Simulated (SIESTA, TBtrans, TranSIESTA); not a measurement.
# Green-function transport: 3 atomic layers of Si(001) between NiSi2(001) leads (relaxed at zero bias, lead layers held), part 4 of 4

Aim: how much does the transmission of 3 atomic layers of Si(001) between NiSi2(001) leads (relaxed at zero bias, lead layers held) hang on the level of theory, and what does each level cost? The current runs along the third cell vector; the first and last atoms are layers of the leads.

SIESTA 5.4.2, TranSIESTA 5.4.2 and TBtrans 5.4.2; PBE, numerical atomic orbitals (DZP), PseudoDojo norm-conserving files converted to PSML; other levels are named step by step (the session's first sound run).

So far, conductance (G₀): step 5 (transmission at zero bias) 0.341; step 7 (case periodic cell) 0.340; step 9 (case basis SZP, periodic cell) 0.307; step 11 (LDA PseudoDojo norm-conserving, case functional LDA, periodic …) 0.352.

## (12) Self-consistent junction, 0 V

This step: PBE, numerical atomic orbitals (DZP), PseudoDojo norm-conserving files converted to PSML; periodic run of the junction (SIESTA 5.4.2).

 The transverse mesh named in this case acts in the transmission step alone.

Input file DEV.fdf:

```
SystemLabel DEV
NumberOfAtoms 41
NumberOfSpecies 2
%block ChemicalSpeciesLabel
  1 28 Ni
  2 14 Si
%endblock ChemicalSpeciesLabel
LatticeConstant 1.0 Ang
%block LatticeVectors
  3.846661 0.000000 0.000000
  0.000000 3.846661 0.000000
  0.000000 0.000000 38.308500
%endblock LatticeVectors
AtomicCoordinatesFormat Ang
%block AtomicCoordinatesAndAtomicSpecies
  0.000000 0.000000 0.680000 1
  1.923330 0.000000 2.040000 2
  0.000000 1.923330 2.040000 2
  1.923330 1.923330 3.400000 1
  1.923330 0.000000 4.760000 2
  0.000000 1.923330 4.760000 2
  0.000000 0.000000 6.120000 1
  1.923330 0.000000 7.480000 2
  0.000000 1.923330 7.480000 2
  1.923330 1.923330 8.840000 1
  1.923330 0.000000 10.200000 2
  0.000000 1.923330 10.200000 2
  -0.000001 -0.000001 11.516706 1
  1.923330 -0.000000 12.838954 2
  -0.000000 1.923330 12.849889 2
  1.923330 1.923330 14.200818 1
  1.923330 -0.000000 15.443177 2
  -0.000000 1.923330 15.616329 2
  0.000000 -0.000000 17.093616 2
  1.923330 -0.000000 18.474690 2
  1.923331 1.923331 19.855141 2
  1.923330 0.000000 21.508990 2
  -0.000001 1.923328 21.334846 2
  -0.000003 -0.000003 22.759011 1
  1.923324 0.000036 24.125637 2
  0.000029 1.923325 24.115581 2
  1.923318 1.923315 25.457443 1
  1.923324 0.000035 26.787264 2
  0.000034 1.923325 26.787419 2
  0.000000 0.000000 28.108500 1
  1.923330 0.000000 29.468500 2
  0.000000 1.923330 29.468500 2
  1.923330 1.923330 30.828500 1
  1.923330 0.000000 32.188500 2
  0.000000 1.923330 32.188500 2
  0.000000 0.000000 33.548500 1
  1.923330 0.000000 34.908500 2
  0.000000 1.923330 34.908500 2
  1.923330 1.923330 36.268500 1
  1.923330 0.000000 37.628500 2
  0.000000 1.923330 37.628500 2
%endblock AtomicCoordinatesAndAtomicSpecies
XC.Functional GGA
XC.Authors PBE
PAO.BasisSize DZP
PAO.EnergyShift 0.01 Ry
PAO.SplitNorm 0.15
Mesh.Cutoff 300 Ry
ElectronicTemperature 300 K
Spin non-polarized
MaxSCFIterations 200
SCF.MustConverge true
SCF.DM.Tolerance 0.0001
SCF.H.Tolerance 0.001 eV
SCF.Mixer.Method Pulay
SCF.Mixer.Weight 0.05
SCF.Mixer.History 10
WriteMullikenPop 1
%block kgrid.MonkhorstPack
  8 0 0 0.0
  0 8 0 0.0
  0 0 2 0.0
%endblock kgrid.MonkhorstPack
%block TS.Elecs
  Left
  Right
%endblock TS.Elecs
%block TS.Elec.Left
  HS ELEC.TSHS
  DM-init bulk
  chemical-potential Left
  semi-inf-direction -A3
  electrode-position 1
  bulk true
  Eta 0.0001 eV
  Out-of-core true
  tbt.Out-of-core false
%endblock TS.Elec.Left
%block TS.Elec.Right
  HS ELEC.TSHS
  DM-init bulk
  chemical-potential Right
  semi-inf-direction +A3
  electrode-position end -1
  bulk true
  Eta 0.0001 eV
  Out-of-core true
  tbt.Out-of-core false
%endblock TS.Elec.Right
%block TS.ChemPots
  Left
  Right
%endblock TS.ChemPots
%block TS.ChemPot.Left
  mu V/2
  contour.eq
    begin
      C-Left
      T-Left
    end
%endblock TS.ChemPot.Left
%block TS.Contour.C-Left
  part circle
  from -130.0 eV + V/2 to -10 kT + V/2
  points 40
  method g-legendre
%endblock TS.Contour.C-Left
%block TS.Contour.T-Left
  part tail
  from prev to inf
  points 10
  method g-fermi
%endblock TS.Contour.T-Left
%block TS.ChemPot.Right
  mu -V/2
  contour.eq
    begin
      C-Right
      T-Right
    end
%endblock TS.ChemPot.Right
%block TS.Contour.C-Right
  part circle
  from -130.0 eV - V/2 to -10 kT - V/2
  points 40
  method g-legendre
%endblock TS.Contour.C-Right
%block TS.Contour.T-Right
  part tail
  from prev to inf
  points 10
  method g-fermi
%endblock TS.Contour.T-Right
TS.Elecs.Neglect.Principal true
TS.Contours.Eq.Pole 2.5 eV
%block TS.Contours.nEq
  neq
%endblock TS.Contours.nEq
%block TS.Contour.nEq.neq
  part line
  from -|V|/2 - 5 kT to |V|/2 + 5 kT
  delta 0.02 eV
  method mid-rule
%endblock TS.Contour.nEq.neq
Diag.ParallelOverK true
SaveElectrostaticPotential true
DM.UseSaveDM true
SolutionMethod diagon
TS.HS.Save true
```

Run with:

```
OMP_NUM_THREADS=1 mpirun -n 4 siesta DEV.fdf > dense.scf0.out
```

What it wrote:

```text
[...]
initatomlists: Number of atoms, orbitals, and projectors:     41   605   738
siesta: k-grid: Number of k-points = 77
Attempting to read DM from file... Failed...
InitMesh: MESH = 48 x 48 x 400 = 921600
[...]
iscf     Eharris(eV)        E_KS(eV)     FreeEng(eV)     dDmax    Ef(eV) dHmax(eV)
[...]
scf:   22   -58120.264351   -58120.264344   -58120.292105  0.000043 -3.738036  0.003006
   scf:   23   -58120.264353   -58120.264348   -58120.292108  0.000048 -3.738008  0.002620
   scf:   24   -58120.264385   -58120.264367   -58120.292115  0.000056 -3.737923  0.002854
   scf:   25   -58120.264388   -58120.264378   -58120.292118  0.000056 -3.737881  0.000947
[...]
SCF Convergence by DM+H criterion
max |DM_out - DM_in|         :     0.0000556056
max |H_out - H_in|      (eV) :     0.0009467925
SCF cycle converged after 25 iterations
siesta:         Total =  -58120.264378
siesta:         Fermi =      -3.737881
Job completed
```

Run time: 11 min. Hardware: 4 MPI ranks of Arm Neoverse V1, shared host; peak memory 1.8 GiB.

Counted from each run's Fermi level, the end layer's on-site energies lie 0.019 eV from those of the bulk electrode, a small step on average.

## (13) T(E) at 0 V

This step: PBE, numerical atomic orbitals (DZP), PseudoDojo norm-conserving files converted to PSML; Hamiltonian of the periodic cell between leads' self-energies (TBtrans 5.4.2).

Input file TBT.fdf:

```
TS.Voltage 0 eV
TBT.HS DEV.TSHS
%block TBT.k
  28 0 0 0.0
  0 28 0 0.0
  0 0 1 0.0
%endblock TBT.k
%block TBT.Contour.line
  from -0.62 eV to 0.62 eV
  delta 0.04 eV
  method mid-rule
%endblock TBT.Contour.line
TBT.T.Bulk true
TBT.DOS.Gf true
TBT.T.Eig 0
TBT.Elecs.Eta 0.0001 eV
%include DEV.fdf
```

Run with:

```
OMP_NUM_THREADS=1 mpirun -n 4 tbtrans TBT.fdf > dense.tbt0.out
```

What it wrote:

```text
[set-up: chosen lines alone; mixer, timer, moment and ruler lines and repeats of a warning are left out throughout]
                           *  WELCOME TO TBtrans  *
reinit: Reading from file TBT.fdf
reinit: System Label: DEV
tbt: Number of transport k-points = 394
tbt: Electronic temperature (reference)             =  300.0000 K
tbt: No applied bias
tbt:           >> Electrodes <<
tbt: >> Left
tbt:   Chemical shift                               =    0.000000 eV
tbt:   Electronic temperature                       =  300.000000 K
[...]
tbt:   Chemical shift                               =    0.000000 eV
tbt:   Electronic temperature                       =  300.000000 K
tbt:   Electrode self-energy imaginary Eta          =  0.1000E-03 eV
ts:              >> TBtrans contour <<
 Left principal cell is perfect!
 Right principal cell is perfect!
Region (17): [A]-device
  [ 13 -- 29 ]
  [ 1 -- 12 ]
  [ 13 -- 19 ]
  [ 30 -- 41 ]
Region (4): [TRI] device region
tbt: [memory] sum of electrode and sparse: 24.272 MB
tbt: Estimated file size of DEV.TBT.nc: 28.348 MB
[...]
Currents (ensure entire Fermi function window):
Left -> Right, V [V] / I [A]:  0.00000     V /  0.00000     A
Left -> Right, V [V] / P [W]:  0.00000     V /  0.00000     W
```

Elapsed: 29 min, on 4 MPI ranks; peak memory 0.29 GiB.

One spin. The transmission by energy, zero at the Fermi level:

```tsv
energy (eV)	transmission
-0.600	0.364
-0.480	0.334
-0.320	0.307
-0.200	0.313
-0.080	0.326
0.000	0.337
0.080	0.381
0.200	0.424
0.320	0.461
0.480	0.542
0.600	0.587
```

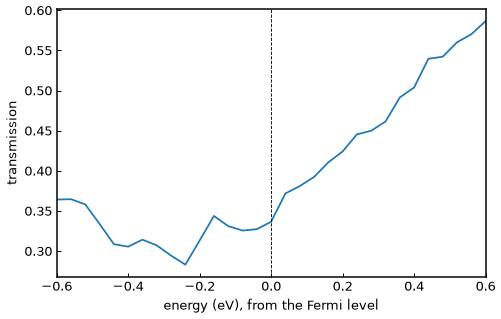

Transmission, plotted against energy.

The conductance is 0.346 G0, 1.4 % over that of the case PBE, DZP. Per area that is a resistance of 0.00552 Ω µm², or 3.68 fΩ m² once the contact resistance of the lead's 1.037 channels (thermal mean) is taken off.

## (14) The ladder of levels

This step: transmission of one junction over levels of basis, functional and code, with cost (SIESTA post-processed).

The levels are set side by side. They share one geometry, unless a row names other leads, so they differ by the settings that each row names.

Times from shared hosts. Ladder, by row:

```tsv
level	program	T at E_F, sum over listed spins	conductance (G0)	r.m.s. of T(E) from the first row	core-minutes, all zero-bias steps
PBE, DZP	TBtrans	0.3353	0.3414	0	131
periodic cell	TBtrans	0.3329	0.3398	0.01909	80.2
basis SZP, periodic cell	TBtrans	0.3037	0.3068	0.04227	29.11
functional LDA, periodic cell	TBtrans	0.3467	0.3523	0.028	84.9
periodic cell, transverse k mesh 28×28	TBtrans	0.3366	0.3461	0.02487	162
```

1e-10 stands for smaller values and for energies where a level's lead has no channel. Transmission against energy, zero at the Fermi level:

```tsv
energy (eV)	PBE, DZP	periodic cell	basis SZP, periodic cell	functional LDA, periodic cell	periodic cell, transverse k mesh …
-0.600	0.409	0.396	0.376	0.399	0.364
-0.520	0.405	0.396	0.361	0.397	0.358
-0.400	0.336	0.288	0.280	0.313	0.306
-0.320	0.296	0.287	0.243	0.313	0.307
-0.200	0.273	0.294	0.302	0.316	0.313
-0.120	0.332	0.338	0.314	0.336	0.331
0.000	0.335	0.333	0.304	0.347	0.337
0.120	0.386	0.399	0.356	0.424	0.392
0.200	0.462	0.466	0.439	0.476	0.424
0.320	0.490	0.500	0.464	0.532	0.461
0.400	0.523	0.538	0.492	0.552	0.504
0.480	0.533	0.521	0.471	0.548	0.542
0.600	0.551	0.561	0.514	0.553	0.587
```

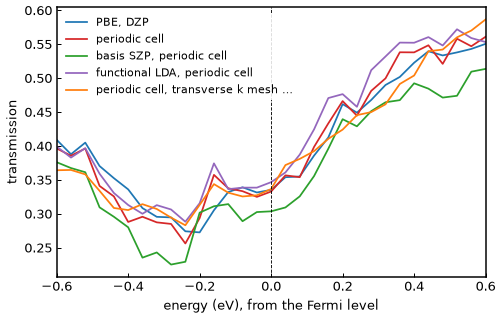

Transmission against energy.

## (15) Results

| Property | Result |
| --- | --- |
| conductance, PBE, DZP | 0.341 G₀ |
| conductance, periodic cell | 0.340 G₀ |
| conductance, basis SZP, periodic cell | 0.307 G₀ |
| conductance, functional LDA, periodic cell | 0.352 G₀ |
| conductance, periodic cell, transverse k mesh 28×28 | 0.346 G₀ |
| largest force component left on a free atom in the relaxation shown, at its settings | 0.0520 eV/Å |

What this shows: The conductance is 0.341 G0 by PBE, DZP and spans 0.307 (basis SZP, periodic cell) to 0.352 G0 (functional LDA, periodic cell) over the 5 levels of the ladder counted here; side tests aren't counted. So the choice hardly matters here. In the case PBE, DZP the junction passes 34 % of what the lead's channels allow. Among rungs that give a conductance the cost spans 29 to 162 core-minutes on shared hosts, where costs within about 30 % count as alike and the number of cycles enters too; among the ladder's rungs the cheapest within 10 % of the conductance by PBE, DZP is periodic cell or functional LDA, periodic cell, a match at the Fermi level that need not hold over the whole curve. T(E) is not on one transverse mesh throughout (14×14 and 28×28), so differences between cases hold the meshes' errors too. TranSIESTA warns that the electrodes have fewer than the 20 k-points along the current that it recommends. The first level has open boundaries; rungs on a periodic cell are best compared with each other, since against an open run the change of boundary enters too. The film is strained to the lead's lattice, with one termination and registry. Of the session's 17 records, 4 are not shown: repeated electrode runs and relaxations, cycles of the same form as earlier ones, some side tests of settings, or summaries that rest on unsound runs.

[Logs are printed without paths, hosts, clocks, repeated set-up lines and the standing remarks that a program may print on its own settings, such as how far it seeks lower states.]

[Hosts, paths, dates, database ids (printed as entryN), source tags and the programs' standing remarks are cut or masked in the printed files.]

[The hand estimate by Mott's formula is printed only where it lies within 25 % of the full integral.]
